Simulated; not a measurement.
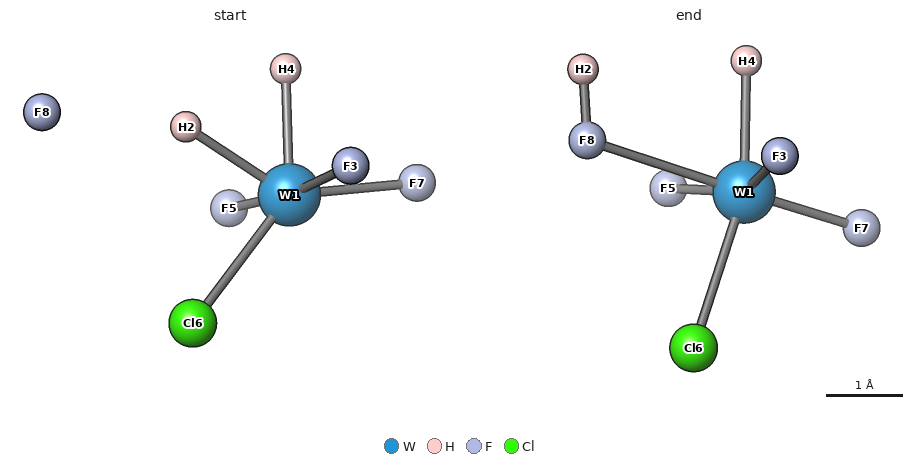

The structure of WH2ClF4 (multiplicity 2) before (left) and after (right) a relaxation, at one scale.

The picture is a ball-and-stick view, seen at a tilt.

The run was meant to prepare an end point of a later path (reaction) calculation, from a guessed geometry; whether the relaxed structure still is that end point isn't judged here.

Level of theory: UKS B3LYP-D4/def2-SVP. (collinear spin; force threshold 0.03 eV/Å; at most 50 steps)

Summarise the run.

Answer. The relaxation stopped without meeting its thresholds, so the last structure isn't shown to be converged. It used up its limit of 50 steps. The largest move after the best rigid fit is that of F8, 1.35 Å. Largest moves by element: F 1.35 Å, H 1.14 Å, Cl 0.64 Å, W 0.07 Å. Some distances before and after: W1–F8 3.719 → 2.317 Å, H2–F8 2.107 → 0.937 Å, W1–H2 1.714 → 2.778 Å, W1–Cl6 2.308 → 2.361 Å. New bonds form, among them: H2–F8 (2.11 → 0.94 Å), W1–F8 (3.72 → 2.32 Å). Bonds break, among them: W1–H2 (1.71 → 2.78 Å). Bond angles that change, for instance: Cl6–W1–F7 137.0° → 101.8°, H4–W1–F7 82.8° → 102.8°, F3–W1–F7 89.3° → 107.4°. After 43 accepted moves (49 points after the start) the energy has fallen by 343.5 kJ/mol. The largest force component goes from 0.48 to 0.041 eV/Å. The line search rejected the trial steps at points 5, 11, 17, 19, 30, 38 of the run, counted from 0. The forces were under the threshold at step 24 (counted from 0), but the run went on from there. The run took 2.2 min on 4 threads of INTEL(R) XEON(R) PLATINUM 8581C CPU @ 2.30GHz (Emerald Rapids) (shared host), peak memory 0.51 GiB.
